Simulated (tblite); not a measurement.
## C$_{3}$H$_{4}$AlF (charge +1): energy and gradient calculation

System: C$_{3}$H$_{4}$AlF, charge +1, multiplicity 2.
Method: GFN2-xTB, R-SCC (tblite 0.8.0).

The geometry is that of the parent species in another charge or spin state. The geometry comes from this level: PBE0-D4/def2-TZVP.

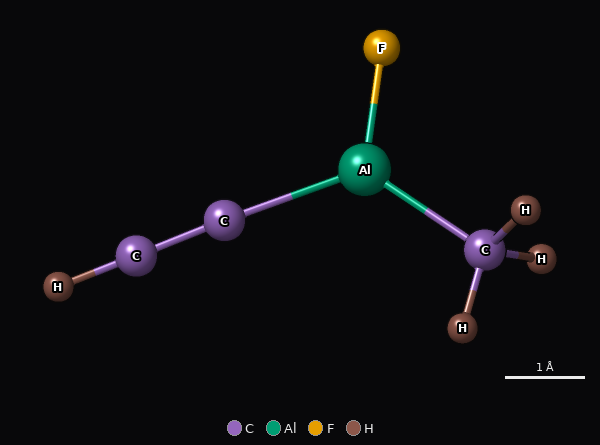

The structure (ball-and-stick view, seen at a tilt). Sticks mark near contacts. Bond lengths as drawn: Al–C 1.90 to 1.93 Å, Al–F 1.65 Å, C–C 1.21 Å and C–H 1.07 to 1.09 Å.

## Results in brief

| quantity | value |
| --- | --- |
| outcome | converged |
| total energy | −13.736290 hartree |
| basis functions | 29 |
| largest force | 2.003 eV/Å |
| hardware | 1 thread of Intel Xeon @ 2.50GHz (Skylake/Cascade Lake), 189 GiB of memory available, shared host |
| peak memory | 0.067 GiB |

## Remarks

The record of the run, not the program, notes: no spin polarisation.

## Input file (xtb_job.py)
```python
# GFN2-xTB energy and gradient
import json
import numpy as np
from tblite.interface import Calculator
from tblite.interface import symbols_to_numbers

symbols = list(map(str, np.loadtxt("molecule.xyz", skiprows=2, usecols=0, dtype=str, ndmin=1)))
numbers = np.array(symbols_to_numbers(symbols))
positions = np.loadtxt("molecule.xyz", skiprows=2, usecols=(1, 2, 3), ndmin=2) / 0.52917721

tb = Calculator("GFN2-xTB", numbers, positions, charge=1, uhf=1)
tb.set("accuracy", 0.1)
sp = tb.singlepoint()

print(f"total energy: {sp.get('energy') * 27.211386:.8f} eV")
eps = np.atleast_2d(sp.get("orbital-energies")) * 27.211386
occ = np.atleast_2d(sp.get("orbital-occupations"))
filled = occ.sum(axis=0) if eps.shape[0] == 1 else occ[0]
homo = np.nonzero(filled > 0.5)[0].max()
print("  MO   occupation   energy/eV")
for i in range(max(0, homo - 4), min(eps.shape[1], homo + 5)):
    print(f"{i + 1:4d} {filled[i]:10.4f} {eps[0, i]:12.4f}")
mu = sp.get("dipole") * 2.541746
print(f"dipole: {np.linalg.norm(mu):.4f} D, components " + " ".join(f"{c:.4f}" for c in mu))
q = sp.get("charges")
g = sp.get("gradient")
print("atom     charge      dE/dx        dE/dy        dE/dz   (Eh/bohr)")
for i, s in enumerate(symbols):
    print(f"{s:<2}{i + 1:<3} {q[i]:9.4f} {g[i, 0]:12.7f} {g[i, 1]:12.7f} {g[i, 2]:12.7f}")
print(f"gradient norm {np.linalg.norm(g):.6f} Eh/bohr")
out = {k: np.asarray(sp.get(k)).tolist() for k in ("energy", "gradient", "charges", "dipole", "orbital-energies", "orbital-occupations")}
out.update(symbols=symbols, positions=(positions * 0.529177210903).tolist())
json.dump(out, open("results.json", "w"))
```

## File molecule.xyz
```
9

C      0.214800     2.769900     0.344200
C      0.305500     1.631300    -0.055000
Al     0.406600    -0.178300    -0.626600
C     -0.438400    -1.662200     0.274100
F      1.286200    -0.460300    -1.993400
H      0.139200     3.776200     0.690400
H     -1.159600    -2.156900    -0.383600
H      0.298900    -2.419800     0.555700
H     -0.964600    -1.346100     1.177300
```

Launch command:
```bash
python xtb_job.py
```

## What the program printed
```
------------------------------------------------------------
  cycle        total energy    energy error   density error
------------------------------------------------------------
      1     -13.51107021101  -1.3729725E+01   5.0211606E-01
      2     -13.71872794951  -2.0765774E-01   5.0894829E-01
      3     -13.73162730584  -1.2899356E-02   3.8187585E-01
      4     -13.64675190461   8.4875401E-02   1.4034909E-01
      5     -13.73137355658  -8.4621652E-02   3.7157253E-02
      6     -13.73468781342  -3.3142568E-03   2.3711790E-02
      7     -13.73483864254  -1.5082912E-04   1.7531775E-02
      8     -13.73619909476  -1.3604522E-03   7.1848939E-03
      9     -13.73622111242  -2.2017666E-05   4.5045950E-03
     10     -13.73623619369  -1.5081264E-05   3.5674394E-03
     11     -13.73628258231  -4.6388627E-05   1.5095540E-03
     12     -13.73628782543  -5.2431172E-06   8.7180489E-04
     13     -13.73629037896  -2.5535331E-06   1.5208287E-04
     14     -13.73629037159   7.3703852E-09   9.5437840E-05
     15     -13.73629040077  -2.9175004E-08   2.1036874E-05
     16     -13.73629040141  -6.4540551E-10   3.4387997E-06
     17     -13.73629040146  -4.2634341E-11   2.1950657E-06
     18     -13.73629040147  -9.5283781E-12   6.6606058E-07
------------------------------------------------------------

 total:                                   0.008 sec
total energy: -373.78350032 eV
  MO   occupation   energy/eV
   9     2.0000     -18.5398
  10     2.0000     -18.1222
  11     2.0000     -17.8429
  12     1.9997     -17.7910
  13     1.0003     -17.3759
  14     0.0000     -12.1620
  15     0.0000     -12.0058
  16     0.0000     -11.6457
  17     0.0000      -9.2402
dipole: 2.6643 D, components -1.4488 0.1030 2.2336
atom     charge      dE/dx        dE/dy        dE/dz   (Eh/bohr)
C 1      0.0262   -0.0009524    0.0071159    0.0030833
C 2      0.0109    0.0040900   -0.0253154   -0.0119660
Al3      0.5225   -0.0218625   -0.0001517    0.0322410
C 4     -0.1400    0.0175513    0.0284409   -0.0188912
F 5     -0.1913    0.0076595   -0.0020062   -0.0118088
H 6      0.2189   -0.0004973    0.0015737    0.0010917
H 7      0.1864    0.0012157   -0.0017058    0.0072252
H 8      0.1873   -0.0074456   -0.0001001    0.0016635
H 9      0.1792    0.0002413   -0.0078513   -0.0026388
gradient norm 0.065136 Eh/bohr
```

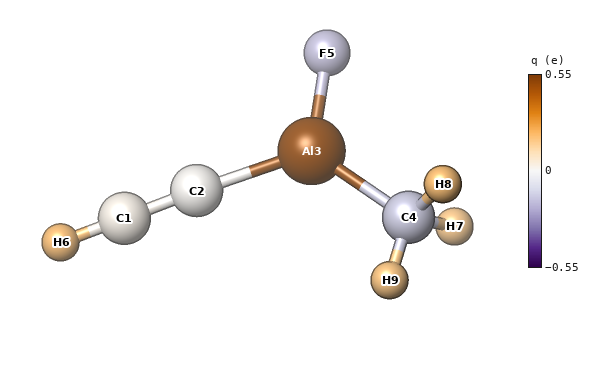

Mulliken charges, as the colour of each atom (ball-and-stick view, seen at a tilt; atoms are numbered from 1 in the order of the input). By element: C −0.14 to +0.03, Al +0.52, F −0.19 and H +0.18 to +0.22 e.

Cost: the tblite run behind this (9 atoms in its input) took 0.29 s of wall time on one thread of Intel Xeon at 2.5 GHz (Skylake/Cascade Lake). The machine was shared with other jobs.
